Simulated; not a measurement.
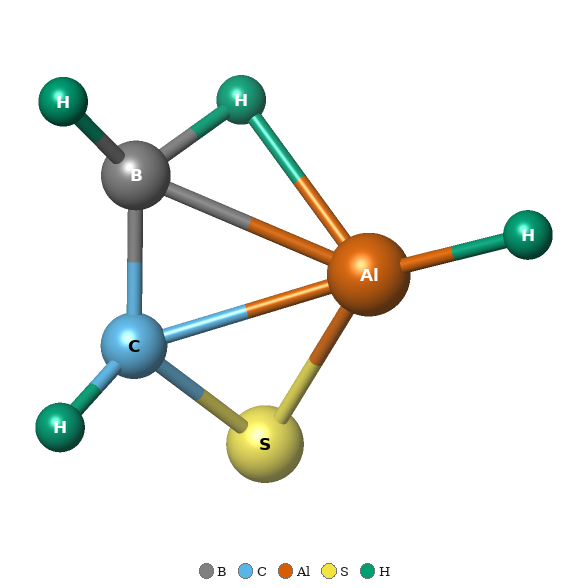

A ball-and-stick model of a molecule. Every bond is drawn as one stick, whatever its order.

The computed structure is the end point of a PBE0-D4/def2-TZVP optimisation. No frequency run is at hand to confirm it as a minimum.

**What is the molecular formula?**

CH₄AlBS, 8 atoms: 1 carbon, 4 hydrogen, 1 aluminium, 1 boron and 1 sulfur.

**Give the symmetry (Schoenflies symbol).**

C1.

**Count the bonded pairs by element.**

2 B–H, 2 Al–H, 1 C–B, 1 C–Al, 1 Al–S, 1 Al–B, 1 C–H, 1 C–S. Sticks follow a distance rule.

**How many sets of symmetry-equivalent atoms are there?**

8: 1 B, 1 C, 1 Al, 1 S, 1 H, 1 H, 1 H, 1 H.

Run time: the PBE0-D4/def2-TZVP run behind this (8 atoms in its input) took 20 s of wall time on 2 threads of Arm Neoverse V2. The host was shared with other jobs. The program was a development build.
